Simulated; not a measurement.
# W(100) / 1 layer NaF / W(100): current against voltage, part 2 of 2

How much leaks through the barrier in W(100) / 1 layer NaF / W(100)?

unnamed code; plane-wave DFT, PBE+D3(BJ), PAW files; relaxation of a short slab with its lowest layers held; PAW set soft_1 (the session's first sound run).

So far. Step 2 (Relaxation of a short slab): One spacing between layers goes from 2.90 Å at the start to 2.14 Å. The largest force component on a free atom ends at 0.026 eV/Å, under the tolerance of 0.03, after 10 steps.

## (3) Under bias

This step: plane-wave DFT, PBE, PAW files; density and current solved under bias between two reservoirs (Landauer), middle relaxed in a short slab, bulk layers laid on; PAW set soft_1.

System of this step: W(100) / 1 layer NaF / W(100). The cell holds 31 atoms: 29 W, 1 F and 1 Na. Its edges and angles: a = 3.165 Å, b = 3.165 Å, c = 61.713 Å, α = 90.0°, β = 90.0°, γ = 90.0°. It derives from NaF and W. Regions: left lead, 15 atoms (15 W); barrier, 2 atoms (1 F and 1 Na); right lead, 14 atoms (14 W). Vacuum lies along c.

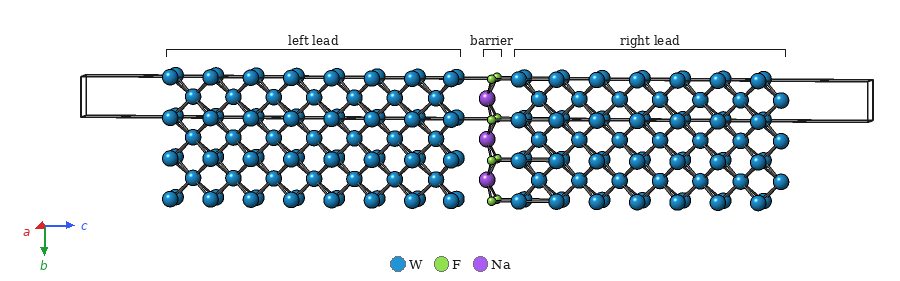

The cell of this step (tungsten blue, fluorine green, sodium purple). 1×3×1 cells are drawn. Some periodic images of atoms are drawn too.

input.yaml

```yaml
crystal:
  lattice:
    - [3.1648, 0.0, 0.0]
    - [0.0, 3.1648, 0.0]
    - [0.0, 0.0, 61.7129344987]
  atoms:
    - { symbol: W, position: [0.0, 0.0, 0.1134284094] }
    - { symbol: W, position: [0.5, 0.5, 0.1390697116] }
    - { symbol: W, position: [0.0, 0.0, 0.1647110137] }
    - { symbol: W, position: [0.5, 0.5, 0.1903523159] }
    - { symbol: W, position: [0.0, 0.0, 0.215993618] }
    - { symbol: W, position: [0.5, 0.5, 0.2416349202] }
    - { symbol: W, position: [0.0, 0.0, 0.2672762223] }
    - { symbol: W, position: [0.5, 0.5, 0.2929175245] }
    - { symbol: W, position: [0.0, 0.0, 0.3185588266] }
    - { symbol: W, position: [0.5, 0.5, 0.3442001288] }
    - { symbol: W, position: [0.0, 0.0, 0.3698414309] }
    - { symbol: W, position: [0.5, 0.5, 0.395482733] }
    - { symbol: W, position: [0.0, 0.0, 0.4211240352] }
    - { symbol: W, position: [0.5, 0.5, 0.4479172668] }
    - { symbol: W, position: [0.0, 0.0, 0.4704979806] }
    - { symbol: F, position: [0.0, 0.0, 0.5219950326] }
    - { symbol: Na, position: [0.5, 0.5, 0.5129561213] }
    - { symbol: W, position: [0.0, 0.0, 0.5566265727] }
    - { symbol: W, position: [0.5, 0.5, 0.5788759648] }
    - { symbol: W, position: [0.0, 0.0, 0.604517267] }
    - { symbol: W, position: [0.5, 0.5, 0.6301585691] }
    - { symbol: W, position: [0.0, 0.0, 0.6557998712] }
    - { symbol: W, position: [0.5, 0.5, 0.6814411734] }
    - { symbol: W, position: [0.0, 0.0, 0.7070824755] }
    - { symbol: W, position: [0.5, 0.5, 0.7327237777] }
    - { symbol: W, position: [0.0, 0.0, 0.7583650798] }
    - { symbol: W, position: [0.5, 0.5, 0.784006382] }
    - { symbol: W, position: [0.0, 0.0, 0.8096476841] }
    - { symbol: W, position: [0.5, 0.5, 0.8352889863] }
    - { symbol: W, position: [0.0, 0.0, 0.8609302884] }
    - { symbol: W, position: [0.5, 0.5, 0.8865715906] }
kpoints:
  mp_grid: { grid: [6, 6, 1] }
hamiltonian:
  xc: pbe
  pseudopotentials: { kind: paw, paw: { folder: soft_1 } }
scf:
  occupations: { method: fermi_dirac, width: 0.1 }
  max_iter: 80
output:
  current_voltage:
    leads: [[5, 7], [24, 26]]
    bias: [0.25, 0.5, 1.0]
    kmesh: [18, 18]
    de: 0.036
    electrode_ends: [14, 17]
  write_potential: true
  write_density: true
  volumetric_format: npy
  elf: true
```

Command:

```
$ dft run input.yaml --threads 4 --pin off --max-ram 15360MiB --backend cpu --events-out ev --progress --plain --runs-dir out
```

Numbers of over 12 decimals in the logs are rounded to 6 here.

Output:

```text
[...]
Crystal: 31 atoms, lattice volume = 618.114 Å³
Basis set: ecut = 420 eV, 12175 PW (Γ)
Bands: 254, of which v1, the nominal top of the filled ones, is band 211 counted from 1 (210 counted from 0)
Symmetry: 8 space group operations
[...]
k-points: 10 of 36
[...]
SCF iter   1: F=—  HF=-303490.670849 eV  |F-HF|=—  |Δ(HF+E_count)|=         —  Δρ=6.37e-2  dr2=3.87e2  ethr=3.10e-3  ⟨swp⟩=7.6  Hψ=10051  notcnv=0
[...]
SCF iter  13: F=-303479.568796 eV  HF=-303479.568796 eV  |F-HF|=1.46e-9  |Δ(HF+E_count)|=   8.50e-9  Δρ=7.55e-7  dr2=6.19e-9  ethr=2.37e-11  ⟨swp⟩=12.3  Hψ=7066  notcnv=0
SCF 1 converged in 13 iterations: F = -303479.568796 eV  dr2 = 6.19e-9
[...]
bias +0 V, iteration  1: dr2 2.42e-2 eV, mean Fermi level 16.0389 eV
bias +0 V, iteration  2: dr2 2.85e-3 eV, mean Fermi level 16.0417 eV
bias +0 V, iteration  3: dr2 5.45e-4 eV, mean Fermi level 16.0412 eV
bias +0 V, iteration  4: dr2 4.73e-5 eV, mean Fermi level 16.0415 eV
bias +0 V, iteration  5: dr2 3.31e-6 eV, mean Fermi level 16.0418 eV
bias +0 V, iteration  6: dr2 2.78e-7 eV, mean Fermi level 16.0418 eV
bias +0 V, iteration  7: dr2 5.58e-8 eV, mean Fermi level 16.0419 eV
bias +0.25 V, iteration  1: dr2 7.25e1 eV, mean Fermi level 16.0371 eV
bias +0.25 V, iteration  2: dr2 5.96e0 eV, mean Fermi level 16.0354 eV
bias +0.25 V, iteration  3: dr2 7.59e-1 eV, mean Fermi level 16.0369 eV
bias +0.25 V, iteration  4: dr2 1.37e-2 eV, mean Fermi level 16.0366 eV
bias +0.25 V, iteration  5: dr2 7.17e-4 eV, mean Fermi level 16.0366 eV
bias +0.25 V, iteration  6: dr2 2.26e-5 eV, mean Fermi level 16.0365 eV
bias +0.25 V, iteration  7: dr2 1.42e-5 eV, mean Fermi level 16.0364 eV
bias +0.25 V, iteration  8: dr2 6.70e-6 eV, mean Fermi level 16.0364 eV
bias +0.25 V, iteration  9: dr2 1.82e-6 eV, mean Fermi level 16.0364 eV
bias +0.25 V, iteration 10: dr2 2.00e-8 eV, mean Fermi level 16.0364 eV
bias +0.5 V, iteration  1: dr2 5.44e-1 eV, mean Fermi level 16.0338 eV
bias +0.5 V, iteration  2: dr2 4.16e-1 eV, mean Fermi level 16.0315 eV
bias +0.5 V, iteration  3: dr2 2.99e-1 eV, mean Fermi level 16.0304 eV
bias +0.5 V, iteration  4: dr2 1.42e-1 eV, mean Fermi level 16.0312 eV
bias +0.5 V, iteration  5: dr2 2.49e-1 eV, mean Fermi level 16.0321 eV
bias +0.5 V, iteration  6: dr2 1.34e-2 eV, mean Fermi level 16.0316 eV
bias +0.5 V, iteration  7: dr2 8.07e-2 eV, mean Fermi level 16.0315 eV
bias +0.5 V, iteration  8: dr2 4.78e-2 eV, mean Fermi level 16.0316 eV
bias +0.5 V, iteration  9: dr2 1.62e-2 eV, mean Fermi level 16.0317 eV
bias +0.5 V, iteration 10: dr2 5.78e-5 eV, mean Fermi level 16.0319 eV
bias +0.5 V, iteration 11: dr2 2.45e-5 eV, mean Fermi level 16.0319 eV
bias +0.5 V, iteration 12: dr2 1.09e-5 eV, mean Fermi level 16.0318 eV
bias +0.5 V, iteration 13: dr2 1.46e-6 eV, mean Fermi level 16.0319 eV
bias +0.5 V, iteration 14: dr2 9.93e-8 eV, mean Fermi level 16.0319 eV
bias +1 V, iteration  1: dr2 1.60e0 eV, mean Fermi level 16.0235 eV
bias +1 V, iteration  2: dr2 1.17e-1 eV, mean Fermi level 16.0208 eV
bias +1 V, iteration  3: dr2 1.45e-2 eV, mean Fermi level 16.0229 eV
bias +1 V, iteration  4: dr2 7.72e-4 eV, mean Fermi level 16.0231 eV
bias +1 V, iteration  5: dr2 2.37e-4 eV, mean Fermi level 16.0232 eV
bias +1 V, iteration  6: dr2 2.11e-5 eV, mean Fermi level 16.0233 eV
bias +1 V, iteration  7: dr2 7.80e-6 eV, mean Fermi level 16.0233 eV
bias +1 V, iteration  8: dr2 1.88e-6 eV, mean Fermi level 16.0233 eV
bias +1 V, iteration  9: dr2 9.05e-8 eV, mean Fermi level 16.0233 eV
transmission: 190 of 1870 steps passed
transmission: 374 of 1870 steps passed
[...]
transmission: 1925 of 1925 steps passed
[...]
SCF converged after 13 iterations
Free energy (F): -303479.568796 eV
[...]
Internal energy: -303478.901596 eV  (E = F + TS)
E sigma→0 (E₀):  -303479.235196 eV
Entropy (-TS):   -0.667201 eV (-21.523 meV/atom)
Fermi energy:    16.041622 eV
[...]
--- Band table (eV; the first three rows and the last of 10) ---
  k-point 0: bands = [... 207 lower, 15.5758, 15.6244, 15.6244, 15.7486, 15.7503, 15.8102, 15.8102, 15.8533, ... 39 higher]
  k-point 1: bands = [... 207 lower, 15.8548, 16.0908, 16.1494, 16.1652, 16.1667, 16.2646, 16.3258, 16.3344, ... 39 higher]
  k-point 2: bands = [... 207 lower, 15.5479, 15.6970, 15.8459, 15.9373, 16.0143, 16.1014, 16.2020, 16.2390, ... 39 higher]
  k-point 9: bands = [... 207 lower, 17.7678, 17.7678, 17.9070, 17.9455, 17.9459, 18.1808, 18.1808, 18.1817, ... 39 higher]
--- Current–voltage curve ---
  leads      : [5, 7] from 7.00 to 25.99 and [24, 26] from 35.72 to 54.71 Å, reservoirs outside 19.08 and 42.63
  electrodes : end at 29.04 and 34.35 Å
  density    : 375 bands, filled at a thermal energy of 1.000e-1 eV; current at 300 K
  bias (V)   current (A)   every other point   every other energy   edges, levels   drop (V)   electrons moved   misfit (meV)   iterations
        +0      0.0000e0            0.0000e0             0.0000e0        0.0000e0     +0.000            0.00e0          112.7   7
     +0.25     4.4328e-7           5.6255e-7            4.5030e-7       2.1927e-9     +0.240          -5.65e-5          118.1   10
      +0.5     8.1400e-7           9.0003e-7            8.2884e-7       1.2033e-8     +0.481           6.24e-3          113.9   14
        +1     2.0200e-6           1.5155e-6            2.0317e-6       9.3567e-8     +0.978           1.63e-2          105.4   9
  At 0 V the conductance is 1.8042e-6 S, 1.8014e13 S/m².
```

Elapsed: 26 min, on 4 threads of Arm Neoverse V1, shared host; peak memory 5.7 GiB; 1.6 h of CPU time.

The column dr2 measures how far the density is from self-consistency, as an energy; F and HF (Harris–Foulkes) agree once it is small.

This step gave:

- free energy: -303479.5688 eV
- energy at zero smearing: -303479.2352 eV
- Fermi energy: 16.04 eV
- conductance at 0 V: 1.80e13 S/m²
- conductance at 0 V per cell: 0.02329 G₀
- current at 0.25 V: 4.43e-7 A
- voltage drop at 0.25 V: 0.2399 V
- current at 0.5 V: 8.14e-7 A
- voltage drop at 0.5 V: 0.4809 V
- current at 1 V: 2.02e-6 A
- voltage drop at 1 V: 0.9779 V
- cell area: 10.02 Å²
- I/V at the lowest positive bias, per cell: 0.02288 G₀

Cell area 10.016 Å². Table of current through one cell, I by bias:

```csv
bias (V),"current through one cell, I (μA)"
0.000,0
0.250,0.443
0.500,0.814
1.000,2.02
```

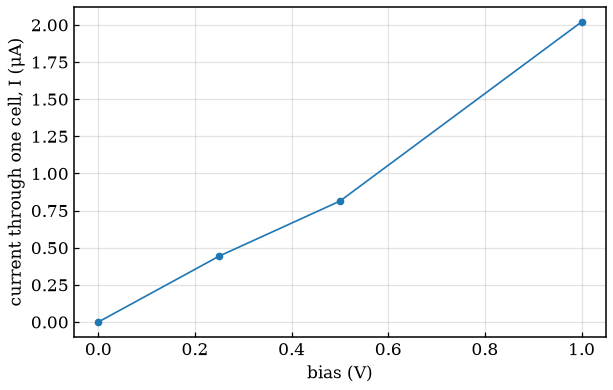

Current through one cell, I, plotted against bias.

Curves for up to five of the biases; the window between the two Fermi levels is ±V/2. Transmission per spin, zone mean against energy, zero at the mean Fermi level; read off at these points:

```csv
energy (eV),0 V,0.25 V,0.5 V,1 V
-0.60,-,-,-,0.0131
-0.40,-,-,0.0354,0.0363
-0.36,-,0.0247,0.0528,0.0380
-0.29,-,0.0186,0.0315,0.0522
-0.20,0.0170,0.0159,0.0201,0.0264
-0.14,0.0206,0.0221,0.0178,0.0429
-0.11,0.0184,0.0407,0.0164,0.0271
-0.04,0.0244,0.0202,0.0147,0.0182
0.00,0.0206,0.0197,0.0176,0.0182
0.20,0.0311,0.0267,0.0236,0.00931
0.32,-,0.0383,0.0344,0.0245
0.40,-,-,0.0492,0.0288
0.43,-,-,0.0560,0.0308
0.60,-,-,-,0.0466
0.68,-,-,-,0.0627
```

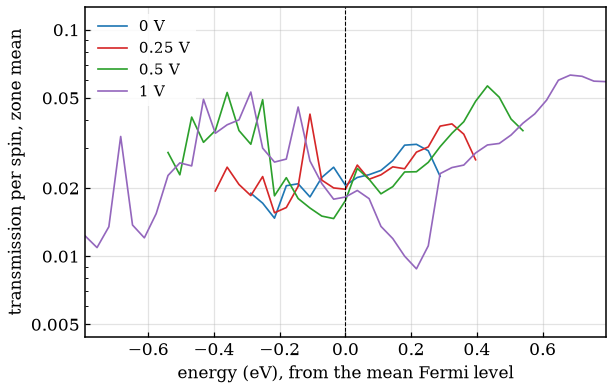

Transmission per spin, zone mean, plotted against energy.

The open channels of the leads at 0 V, zone mean by energy, zero at the Fermi level:

```csv
energy (eV),channels left,channels right
-0.288,1.10,1.10
-0.252,1.08,1.08
-0.216,1.08,1.08
-0.180,1.13,1.10
-0.144,1.23,1.20
-0.108,1.23,1.23
-0.072,1.27,1.27
-0.036,1.24,1.22
0.000,1.28,1.28
0.036,1.27,1.27
0.072,1.35,1.30
0.108,1.40,1.40
0.144,1.45,1.45
0.180,1.43,1.44
0.216,1.49,1.49
0.252,1.54,1.54
0.288,1.54,1.54
```

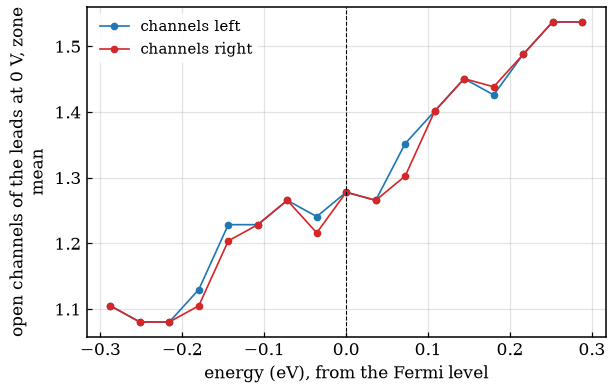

Open channels of the leads at 0 V, zone mean against energy.

Table of Hartree potential energy less that at 0 V, planar mean by z:

```csv
z (Å),0.25 V (eV),0.5 V (eV),1 V (eV)
5,0.115,0.231,0.465
10,0.120,0.240,0.482
15,0.119,0.238,0.479
20,0.117,0.229,0.476
25,0.106,0.222,0.471
30,0.0247,0.210,0.476
35,-0.0936,-0.240,-0.518
40,-0.119,-0.250,-0.508
45,-0.125,-0.250,-0.501
50,-0.129,-0.259,-0.516
55,-0.130,-0.260,-0.520
60,-0.0465,-0.0931,-0.188
```

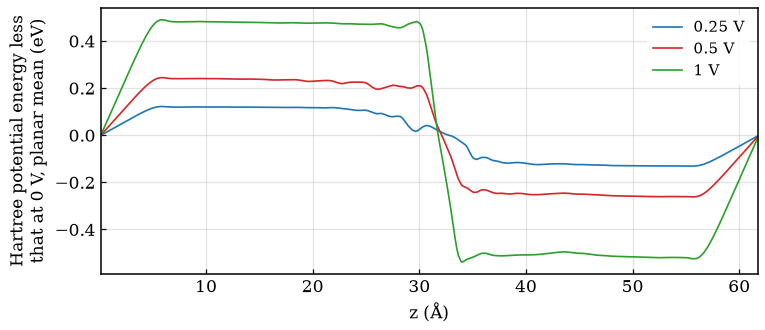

Hartree potential energy less that at 0 V, planar mean against z.

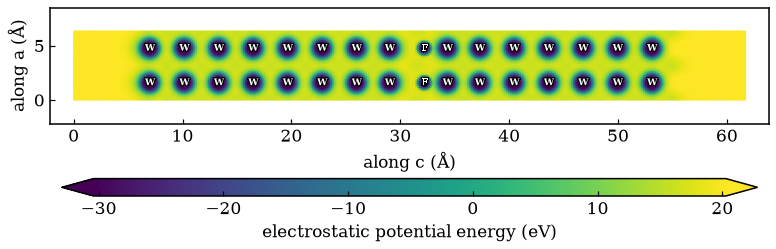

Electrostatic potential energy in the ca plane at fractional y = 0.000, with atoms of W and F within 0.2 Å of it. With pseudopotentials it is smooth inside the atoms' cores, unlike the true potential. The map starts off the cell's origin, so that atoms lie inside it.

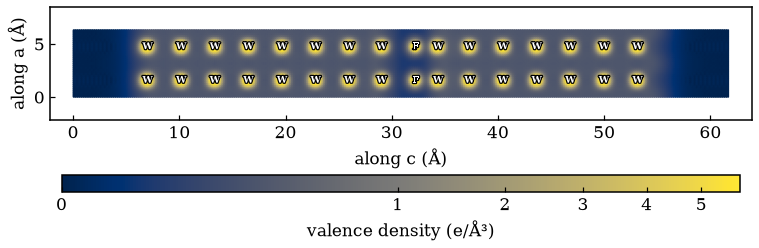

Valence density in the ca plane at fractional y = 0.000, with atoms of W and F within 0.2 Å of it. It is the smooth field of the valence electrons, not physical close to the nuclei. The map starts off the cell's origin, so that atoms lie inside it. The colour scale is stretched toward low values.

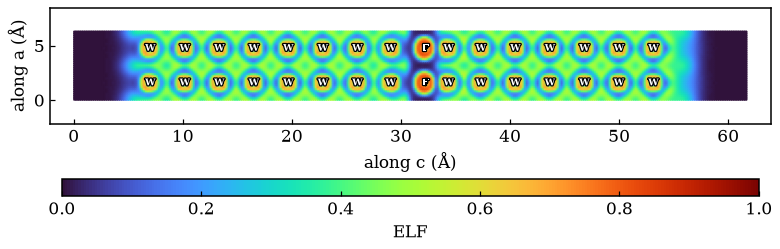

ELF in the ca plane at fractional y = 0.000, with atoms of W and F within 0.2 Å of it. It is the smooth field of the valence electrons, not physical close to the nuclei. The map starts off the cell's origin, so that atoms lie inside it.

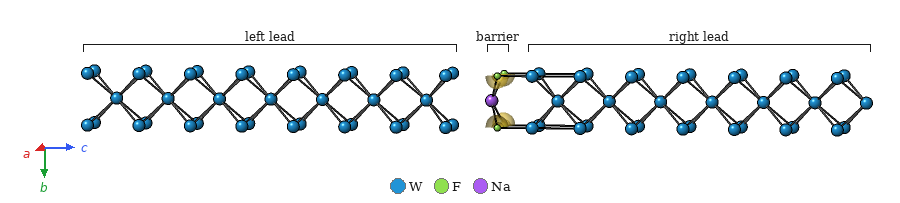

Surface of ELF = 0.74.

The biased cycles converged, and the potential of a lead differs from one period to the next by at most 118 meV, more than the few hundredths of an eV wanted.

By hand: at 1 V the transmission averages 0.0263 per spin between −V/2 and V/2, so I ≈ G0 T V = 7.748×10⁻⁵ S × 0.0263 × 1 V = 2.0e-6 A, against 2.0e-6 A from the program's sum.

## (4) Differences of the sweep

This step: plane-wave DFT, PBE, PAW files; density and current solved under bias between two reservoirs (Landauer), differences of the sweep; PAW set soft_1.

dI/dV by differences against bias:

```csv
bias (V),dI/dV by differences (G0 a cell)
0.125,0.0229
0.375,0.0191
0.750,0.0311
```

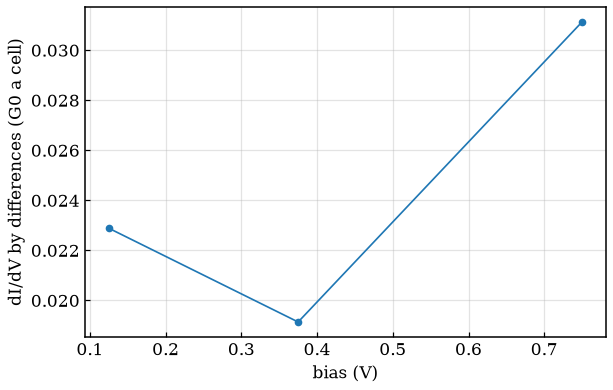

dI/dV by differences, plotted against bias.

## (5) What came out

```yaml
conductance_at_0_v: 1.8e13 S/m²
current_density_at_0p25_v: 4.43e12 A/m²
current_density_at_0p5_v: 8.13e12 A/m²
current_density_at_1_v: 2.02e13 A/m²
voltage_drop_at_1_v: 0.978 V
```

In words: The junction passes 2.0e13 A/m² at 1 V and has a conductance of 1.8e13 S/m² at 0 V. With 0.023 G0 per surface cell the junction is in the tunnelling regime. 97.8 % of the bias falls between the cuts in the two leads at 1 V, the rest at the reservoirs. I/V changes by a factor of 1.1 from 0.25 to 1 V: the curve is uneven, with I/V off by more between them. The leads' potential fails to repeat by up to 118 meV, more than the few hundredths of an eV wanted. On every other k-point the current differs by up to 27 % (at 0.25 V), so the mesh isn't converged. A semilocal functional makes the barrier's gap too small, which is expected to leave the current too high. Spin-orbit coupling is left out, which matters for W. The NaF is strained by -3.4 % in plane.

[Logs are printed without paths, hosts, clocks, repeated set-up lines and the standing remarks that a program may print on its own settings, such as how far it seeks lower states.]

[Hosts, paths, dates, database ids (printed as entryN), source tags and the programs' standing remarks are cut or masked in the printed files.]
